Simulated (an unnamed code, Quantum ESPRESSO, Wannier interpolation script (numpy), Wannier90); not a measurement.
# Berry curvature and Hall response of free-standing triangular Cr monolayer, spacing 2.867 A, part 2 of 3

How large a transverse current does the Berry curvature of free-standing triangular Cr monolayer, spacing 2.867 A drive, and how does it follow the filling?

Quantum ESPRESSO and Wannier90; PBEsol, plane waves, spinors with spin–orbit coupling; Wannier interpolation.

So far. Step 2 (SCF on spinors): The run ends ferromagnetic, in the typed pattern.

## (7) Check of the interpolation

Level of this step: PBEsol plane-wave DFT on spinors with spin-orbit coupling, PseudoDojo norm-conserving fully relativistic potentials; Wannier interpolation (Wannier90).

Before any sum the model is held against the path.

Input file w.win:

```
(the same file with)
geninterp = true
```

Command:

```bash
> OMP_NUM_THREADS=1 postw90.x w > geninterp.out
```

The program printed:

```text
[excerpt: banners, tables of k-points and intermediate centres left out]
                                    SYSTEM
                                    ------
                              Lattice Vectors (Ang)
                    a_1     2.867000   0.000000   0.000000
                    a_2    -1.433500   2.482895   0.000000
                    a_3     0.000000   0.000000  14.000000
                   Unit Cell Volume:      99.65844  (Ang^3)
                        Reciprocal-Space Vectors (Ang^-1)
                    b_1     2.191554   1.265294  -0.000000
                    b_2     0.000000   2.530588   0.000000
                    b_3     0.000000  -0.000000   0.448799
 *----------------------------------------------------------------------------*
 |   Site       Fractional Coordinate          Cartesian Coordinate (Ang)     |
 +----------------------------------------------------------------------------+
 | cr   1   0.00000   0.00000   0.50000   |    0.00000   0.00000   7.00000    |
 *----------------------------------------------------------------------------*
 *-------------------------------- POSTW90 -----------------------------------*
 |  Number of Wannier Functions               :                18             |
 |  Number of electrons per state             :                 1             |
 |  Scissor shift applied to conduction bands :             0.000             |
 |  Number of valence bands                   :       not defined             |
 |  Fermi energy (eV)                         :             0.000             |
 |  Output verbosity (1=low, 5=high)          :                 1             |
 |  Timing Level (1=low, 5=high)              :                 1             |
 |  Optimisation (0=memory, 3=speed)          :                 3             |
[... cut ...]
 *----------------------------------------------------------------------------*
 *----------------------------------------------------------------------------*
 *------------------------Generic Band Interpolation--------------------------*
 |  Compute Properties at given k-points      :                 T             |
 |  Calculate band gradients                  :                 F             |
 |  Write data into a single file             :                 T             |
 *----------------------------------------------------------------------------*
 *---------------------------------- K-MESH ----------------------------------*
 +----------------------------------------------------------------------------+
 |                    Distance to Nearest-Neighbour Shells                    |
 |                    ------------------------------------                    |
 |          Shell             Distance (Ang^-1)          Multiplicity         |
 |          -----             -----------------          ------------         |
 +----------------------------------------------------------------------------+
 | The b-vectors are chosen automatically                                     |
 | The following shells are used:                       1,  2                 |
 +----------------------------------------------------------------------------+
 |                        Shell   # Nearest-Neighbours                        |
 |                        -----   --------------------                        |
 |                          1               6                                 |
 |                          2               2                                 |
 +----------------------------------------------------------------------------+
 | Completeness relation is fully satisfied [Eq. (B1), PRB 56, 12847 (1997)]  |
 +----------------------------------------------------------------------------+
 |                  b_k Vectors (Ang^-1) and Weights (Ang^2)                  |
 |                  ----------------------------------------                  |
 |            No.         b_k(x)      b_k(y)      b_k(z)        w_b           |
 |            ---        --------------------------------     --------        |
 +----------------------------------------------------------------------------+
 |                           b_k Directions (Ang^-1)                          |
 |                           -----------------------                          |
 |            No.           x           y           z                         |
 |            ---        --------------------------------                     |
 +----------------------------------------------------------------------------+
 Reading restart information from file w.chk :
 written on   at 22:24:24 ... done
 *---------------------------------------------------------------------------*
 |                      Generic Band Interpolation routines                  |
 *---------------------------------------------------------------------------*
 |                                All done.                                  |
 *---------------------------------------------------------------------------*
 All done: postw90 exiting
```

Wannier model against the run's bands. The electronic bands at the labelled points (eV, zero at the Fermi level; # counts the bands kept):

| point | #3 | #4 | #5 | #6 | #7 | #8 | #9 | #10 |
| --- | --- | --- | --- | --- | --- | --- | --- | --- |
| Γ | -1.55 | -1.25 | -1.18 | -0.14 | -0.12 | -0.10 | 1.35 | 1.64 |
| M | -0.57 | -0.44 | -0.27 | 0.50 | 0.81 | 1.35 | 2.45 | 3.22 |
| K | -1.40 | -1.37 | -0.50 | 1.01 | 1.02 | 2.19 | 2.22 | 3.40 |
| Γ | -1.55 | -1.25 | -1.18 | -0.14 | -0.12 | -0.10 | 1.35 | 1.64 |

The same for DFT:

| point | #3 | #4 | #5 | #6 | #7 | #8 | #9 | #10 |
| --- | --- | --- | --- | --- | --- | --- | --- | --- |
| Γ | -1.55 | -1.25 | -1.18 | -0.14 | -0.12 | -0.10 | 1.35 | 1.64 |
| M | -0.57 | -0.44 | -0.27 | 0.50 | 0.81 | 1.35 | 2.45 | 3.20 |
| K | -1.40 | -1.37 | -0.50 | 1.01 | 1.02 | 2.19 | 2.22 | 3.37 |
| Γ | -1.55 | -1.25 | -1.18 | -0.14 | -0.12 | -0.10 | 1.35 | 1.64 |

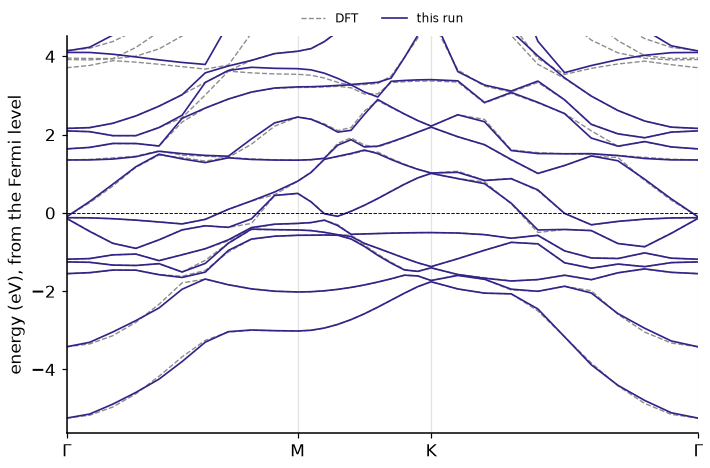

Electronic bands along the path; dashed: DFT.

This step gave:

```
miss along the path near the Fermi energy, r.m.s.  : 0.0183 eV
miss along the path near the Fermi energy, largest : 0.118 eV
```

## (8) Hall conductivity by postw90

postw90 sums the same curvature point by point at zero temperature, here on a coarse mesh as a check of size and sign.

Input file w.win:

```
(the same file with)
berry = true
berry_task = ahc
berry_kmesh = 66 66 1
fermi_energy_min = -2.2779
fermi_energy_max = -0.2779
fermi_energy_step = 0.1
```

Command:

```bash
> OMP_NUM_THREADS=1 mpirun -n 2 postw90.x w > ahc.out
```

The program printed:

```text
[excerpt: banners, tables of k-points and intermediate centres left out]
                                    SYSTEM
                                    ------
                              Lattice Vectors (Ang)
                    a_1     2.867000   0.000000   0.000000
                    a_2    -1.433500   2.482895   0.000000
                    a_3     0.000000   0.000000  14.000000
                   Unit Cell Volume:      99.65844  (Ang^3)
                        Reciprocal-Space Vectors (Ang^-1)
                    b_1     2.191554   1.265294  -0.000000
                    b_2     0.000000   2.530588   0.000000
                    b_3     0.000000  -0.000000   0.448799
 *----------------------------------------------------------------------------*
 |   Site       Fractional Coordinate          Cartesian Coordinate (Ang)     |
 +----------------------------------------------------------------------------+
 | cr   1   0.00000   0.00000   0.50000   |    0.00000   0.00000   7.00000    |
 *----------------------------------------------------------------------------*
 *-------------------------------- POSTW90 -----------------------------------*
 |  Number of Wannier Functions               :                18             |
 |  Number of electrons per state             :                 1             |
 |  Scissor shift applied to conduction bands :             0.000             |
 |  Number of valence bands                   :       not defined             |
 |  Fermi energy     :      21 steps from   -2.278 to   -0.278 eV             |
 |  Output verbosity (1=low, 5=high)          :                 1             |
 |  Timing Level (1=low, 5=high)              :                 1             |
 |  Optimisation (0=memory, 3=speed)          :                 3             |
[... cut ...]
 ==========    -0.0000    -0.0000 -1123.0989
 Fermi energy (ev):   -1.2779
  Points triggering refinement:    0( 0.00%)
 AHC (S/cm)       x          y          z
 ==========    -0.0000    -0.0000   -51.2214
 Fermi energy (ev):   -1.1779
  Points triggering refinement:    0( 0.00%)
 AHC (S/cm)       x          y          z
 ==========    -0.0000    -0.0000   -51.7517
 Fermi energy (ev):   -1.0779
  Points triggering refinement:    0( 0.00%)
 AHC (S/cm)       x          y          z
 ==========    -0.0000    -0.0000   -48.5203
 Fermi energy (ev):   -0.9779
  Points triggering refinement:    0( 0.00%)
 AHC (S/cm)       x          y          z
 ==========    -0.0000    -0.0000   -82.8574
 Fermi energy (ev):   -0.8779
  Points triggering refinement:    0( 0.00%)
 AHC (S/cm)       x          y          z
 ==========    -0.0000    -0.0000   -56.6844
 Fermi energy (ev):   -0.7779
  Points triggering refinement:    6( 0.14%)
 AHC (S/cm)       x          y          z
 ==========    -0.0000    -0.0000  -128.8802
 Fermi energy (ev):   -0.6779
  Points triggering refinement:    0( 0.00%)
 AHC (S/cm)       x          y          z
 ==========    -0.0000    -0.0000   -54.8014
 Fermi energy (ev):   -0.5779
  Points triggering refinement:    0( 0.00%)
 AHC (S/cm)       x          y          z
 ==========    -0.0000     0.0000   -46.8932
 Fermi energy (ev):   -0.4779
  Points triggering refinement:    0( 0.00%)
 AHC (S/cm)       x          y          z
 ==========    -0.0000    -0.0000   -38.8466
 Fermi energy (ev):   -0.3779
  Points triggering refinement:    0( 0.00%)
 AHC (S/cm)       x          y          z
 ==========    -0.0000     0.0000   -30.1625
 Fermi energy (ev):   -0.2779
  Points triggering refinement:    0( 0.00%)
 AHC (S/cm)       x          y          z
 ==========    -0.0000     0.0000    17.3850
 All done: postw90 exiting
```

T = 0 K, mesh [66, 66, 1]. Anomalous Hall conductivity, xy against shift of the Fermi energy, zero at the Fermi energy typed for the model:

| shift of the Fermi energy (eV) | anomalous Hall conductivity, xy (e²/h) |
| --- | --- |
| -1.000 | 0.14 |
| -0.900 | 0.072 |
| -0.800 | 0.036 |
| -0.700 | 0.059 |
| -0.600 | -0.134 |
| -0.500 | -0.407 |
| -0.400 | -0.14 |
| -0.300 | -0.142 |
| -0.200 | -0.274 |
| -0.100 | -4.06 |
| 0.000 | -0.185 |
| 0.100 | -0.187 |
| 0.200 | -0.175 |
| 0.300 | -0.3 |
| 0.400 | -0.205 |
| 0.500 | -0.466 |
| 0.600 | -0.198 |
| 0.700 | -0.169 |
| 0.800 | -0.14 |
| 0.900 | -0.109 |
| 1.000 | 0.063 |

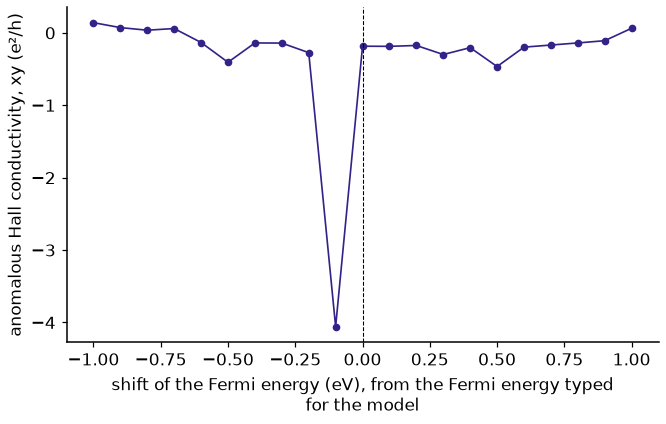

Anomalous Hall conductivity, xy against shift of the Fermi energy.

The scan is centred on the Fermi energy typed for the model. At zero temperature and on this coarse mesh it is a rough check: at zero shift it gives -0.185 against -0.315 from the script's dense sum, whose Fermi energy is moved by -28 meV.

(Part 2 of 3 ends here.)

[Logs and program files are shortened in this print: banners, set-up blocks, solver, clock and traceback lines can be left out without a mark of their own.]

[Logs are printed without paths, hosts, clocks, repeated set-up lines and the standing remarks that a program may print on its own settings, such as how far it seeks lower states.]

[Hosts, paths, dates, database ids (printed as entryN), source tags and the programs' standing remarks are cut or masked in the printed files.]

[Where a cell is said to come from a database of computed structures, the database is the Materials Project.]

[Lattice constants of own cells that a recipe calls measured were typed without a cited source.]

[This study's Quantum ESPRESSO runs used version 7.5.]
